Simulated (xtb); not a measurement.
## GaBr₃: energy and gradient calculation

GaBr₃, SMILES [Br][Ga]([Br])[Br], computed with GFN0-xTB (xtb 6.7.1).

A bond length was changed on purpose from its optimised value.

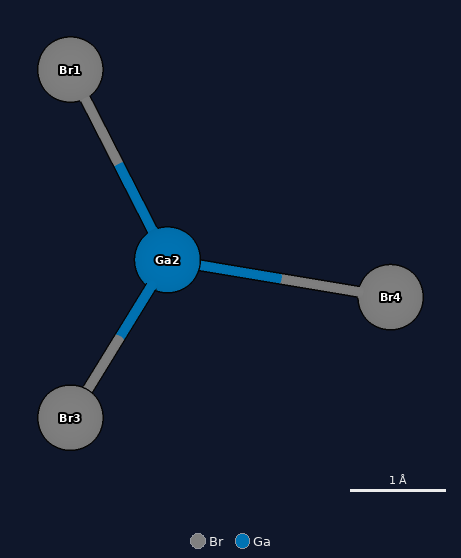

The structure as given in the input (ball-and-stick view, seen at a tilt; atoms are numbered from 1 in the order of the input). Sticks mark near contacts.

The input (coord)
```
$coord angs
     0.0522100     0.3346420     2.4177010  Br
     0.1329100    -0.2290580     0.2296010  Ga
     1.0060100    -2.2191580    -0.3936990  Br
    -0.7788000     1.4114000    -1.5699000  Br
$end
```

File detailed.inp
```
$chrg 0
$spin 0
$end
```

Command:
```bash
xtb --json --input detailed.inp --gfn 0 --grad -P 1 -- coord | tee xtb.out
```

Output
```
* xtb version 6.7.1
   ID    Z sym.   atoms
    1   35 Br     1, 3, 4
    2   31 Ga     2

           -------------------------------------------------
          |                Calculation Setup                |
           -------------------------------------------------

          program call               : xtb --json --input detailed.inp --gfn 0 --grad -P 1 -- coord
          coordinate file            : coord
          omp threads                :                     1

           -------------------------------------------------
          |                 G F N 0 - x T B                 |
           -------------------------------------------------

      * Hamiltonian:
        H0-scaling (s, p, d)           2.000000    2.486800    2.270000
        zeta-weighting                 1.000000
      * Dispersion:
        s8                             2.850000
        a1                             0.800000
        a2                             4.600000
        s9                             0.000000
      * Repulsion:
        kExp                           1.500000
        rExp                           1.000000
      * Coulomb:
        alpha                          0.000000
        third order                    atomic
        anisotropic                    false
      * Polar bond correction:
        rad-shift                      0.053700
        strength                      -0.012900
        en-exp                         3.484700
        en-scale                       0.509700

          ...................................................
          :                      SETUP                      :
          :.................................................:
          :  # basis functions                  40          :
          :  # atomic orbitals                  36          :
          :  # shells                           12          :
          :  # electrons                        24          :
          :  electronic temp.          300.0000000     K    :
          :  accuracy                    1.0000000          :
          :  -> integral cutoff          0.2500000E+02      :
          :  -> integral neglect         0.1000000E-07      :
          ...................................................
  Checking positiv definite overlap ...  done.

         #    Occupation            Energy/Eh            Energy/eV
      -------------------------------------------------------------
         1        2.0000           -0.7310437             -19.8927
       ...           ...                  ...                  ...
         6        2.0000           -0.4343280             -11.8187
         7        2.0000           -0.4329086             -11.7800
         8        2.0000           -0.4265495             -11.6070
         9        2.0000           -0.4260987             -11.5947
        10        2.0000           -0.4250692             -11.5667
        11        2.0000           -0.4239226             -11.5355
        12        2.0000           -0.4219927             -11.4830 (HOMO)
        13                         -0.2683813              -7.3030 (LUMO)
        14                         -0.1374720              -3.7408
        15                         -0.0727333              -1.9792
        16                         -0.0677179              -1.8427
        17                         -0.0482056              -1.3117
       ...                                ...                  ...
        36                          2.3622477              64.2800
      -------------------------------------------------------------
                  HL-Gap            0.1536114 Eh            4.1800 eV
             Fermi-level            0.0000000 Eh            0.0000 eV

 EHT (total)                   0 d,  0 h,  0 min,  0.002 sec
 EHT setup                      ...        0 min,  0.000 sec (  2.326%)
 Coordination number            ...        0 min,  0.000 sec (  0.771%)
 EEQ model density              ...        0 min,  0.000 sec (  0.820%)
 D4 Dispersion                  ...        0 min,  0.000 sec (  3.016%)
 Integral evaluation            ...        0 min,  0.001 sec ( 30.117%)
 Cholesky factorization         ...        0 min,  0.000 sec (  1.307%)
 Zeroth order Hamiltonian       ...        0 min,  0.000 sec ( 13.949%)
 Gradient calculation           ...        0 min,  0.001 sec ( 45.270%)

         :::::::::::::::::::::::::::::::::::::::::::::::::::::
         ::                     SUMMARY                     ::
         :::::::::::::::::::::::::::::::::::::::::::::::::::::
         :: total energy             -12.277155616959 Eh    ::
         :: gradient norm              0.016967140501 Eh/a0 ::
         :: HOMO-LUMO gap              4.179978887764 eV    ::
         ::.................................................::
         :: H0 energy                -12.175882023761 Eh    ::
         :: repulsion energy           0.007824679028 Eh    ::
         :: electrostat energy        -0.107800317740 Eh    ::
         :: -> Gsolv                   0.000000000000 Eh    ::
         ::    -> Gsasa                0.000000000000 Eh    ::
         ::    -> Gshift               0.000000000000 Eh    ::
         :: dispersion energy         -0.001297954485 Eh    ::
         :: short-range corr.          0.000000000000 Eh    ::
         :: add. restraining           0.000000000000 Eh    ::
         :: total charge               0.000000000000 e     ::
         :::::::::::::::::::::::::::::::::::::::::::::::::::::

           -------------------------------------------------
          |                Property Printout                |
           -------------------------------------------------

    * Orbital Energies and Occupations

         #    Occupation            Energy/Eh            Energy/eV
      -------------------------------------------------------------
         1        2.0000           -0.7310437             -19.8927
         2        2.0000           -0.7297135             -19.8565
         3        2.0000           -0.7295434             -19.8519
         4        2.0000           -0.4696119             -12.7788
         5        2.0000           -0.4371591             -11.8957
         6        2.0000           -0.4343280             -11.8187
         7        2.0000           -0.4329086             -11.7800
         8        2.0000           -0.4265495             -11.6070
         9        2.0000           -0.4260987             -11.5947
        10        2.0000           -0.4250692             -11.5667
        11        2.0000           -0.4239226             -11.5355
        12        2.0000           -0.4219927             -11.4830 (HOMO)
        13                         -0.2683813              -7.3030 (LUMO)
        14                         -0.1374720              -3.7408
        15                         -0.0727333              -1.9792
        16                         -0.0677179              -1.8427
        17                         -0.0482056              -1.3117
        18                         -0.0476226              -1.2959
        19                         -0.0470168              -1.2794
        20                         -0.0452947              -1.2325
        21                         -0.0443662              -1.2073
        22                         -0.0443453              -1.2067
        23                         -0.0440129              -1.1977
       ...                                ...                  ...
        36                          2.3622477              64.2800
      -------------------------------------------------------------
                  HL-Gap            0.1536114 Eh            4.1800 eV
             Fermi-level            0.0000000 Eh            0.0000 eV

     #   Z          covCN         q      C6AA      α(0)
     1  35 Br       0.819    -0.270   187.868    22.113
     2  31 Ga       2.397     0.792   232.602    33.398
     3  35 Br       0.819    -0.270   187.869    22.113
     4  35 Br       0.761    -0.253   187.204    22.073

 Mol. C6AA /au·bohr⁶  :       3135.568914
 Mol. C8AA /au·bohr⁸  :     235295.103179
 Mol. α(0) /au        :         99.697247

Wiberg/Mayer (AO) data.
largest (>0.10) Wiberg bond orders for each atom

 ---------------------------------------------------------------------------
     #   Z sym  total        # sym  WBO       # sym  WBO       # sym  WBO
 ---------------------------------------------------------------------------
     1  35 Br   1.078 --     2 Ga   0.961
     2  31 Ga   2.566 --     3 Br   0.961     1 Br   0.961     4 Br   0.645
     3  35 Br   1.079 --     2 Ga   0.961
     4  35 Br   0.738 --     2 Ga   0.645
 ---------------------------------------------------------------------------

Topologies differ in total number of bonds
Writing topology from bond orders to xtbtopo.mol

 dipole moment from electron density (au)
     X       Y       Z
   0.3896  -0.7005   0.7679  total (Debye):    2.821

           -------------------------------------------------
          | TOTAL ENERGY              -12.277155616959 Eh   |
          | GRADIENT NORM               0.016967140501 Eh/α |
          | HOMO-LUMO GAP               4.179978887764 eV   |
           -------------------------------------------------

------------------------------------------------------------------------
------------------------------------------------------------------------
 total:
 *  cpu-time:     0 d,  0 h,  0 min,  0.008 sec
 * ratio c/w:     1.000 speedup
 SCF:
 *  cpu-time:     0 d,  0 h,  0 min,  0.002 sec
 * ratio c/w:     0.999 speedup
```

Standard error
```
normal termination of xtb
```

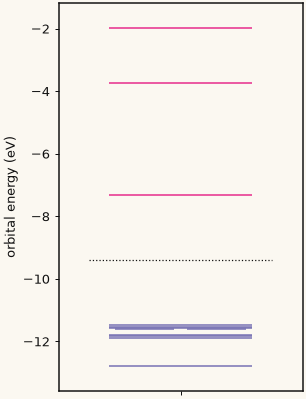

Orbital energies near the frontier; the dotted line parts filled from empty levels, and levels within 0.02 eV of each other stand side by side. Highest filled −11.48 eV, lowest empty −7.30 eV, 4.18 eV apart.

Key numbers

```json
{"quantity": "outcome", "value": "converged"}
{"quantity": "electrons treated", "value": "24"}
{"quantity": "total energy", "value": "−12.277156 hartree"}
{"quantity": "dispersion energy", "value": "−0.001298 hartree"}
{"quantity": "basis functions", "value": "40"}
{"quantity": "largest force", "value": "0.680 eV/Å"}
{"quantity": "HOMO", "value": "−11.48 eV"}
{"quantity": "LUMO", "value": "−7.30 eV"}
{"quantity": "dipole moment", "value": "2.82 D"}
{"quantity": "hardware", "value": "1 thread of Intel Xeon (Granite Rapids), 96 GiB of memory available, shared host"}
{"quantity": "peak memory", "value": "0.07 GiB"}
```
